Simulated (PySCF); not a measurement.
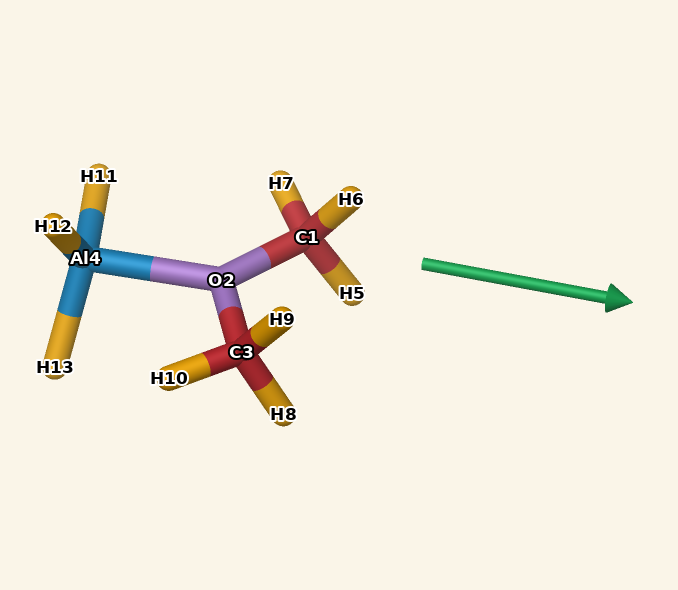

The arrow beside the molecule shows the direction of the dipole moment, from the negative to the positive end (its length means nothing). Computed geometry: GFN2-xTB optimisation. No frequency run is at hand to confirm it as a minimum. Method: B3LYP/pcJ-1, gas phase (PySCF 2.14.0).

Q: How large is the dipole moment?

A: 5.35 D; it points from the side of H11, H12, H13 to the side of H5, H6 (the outermost atoms at the two ends).

The geometry is semi-empirical. Around Al such bond lengths and angles can be off by a tenth of an ångström or more and by several degrees, and values that hang on the shape move with them.

Cost: the B3LYP/pcJ-1 indirect spin-spin coupling run behind this (13 atoms in its input) needed 17 s of wall time on one thread (processor not recorded).
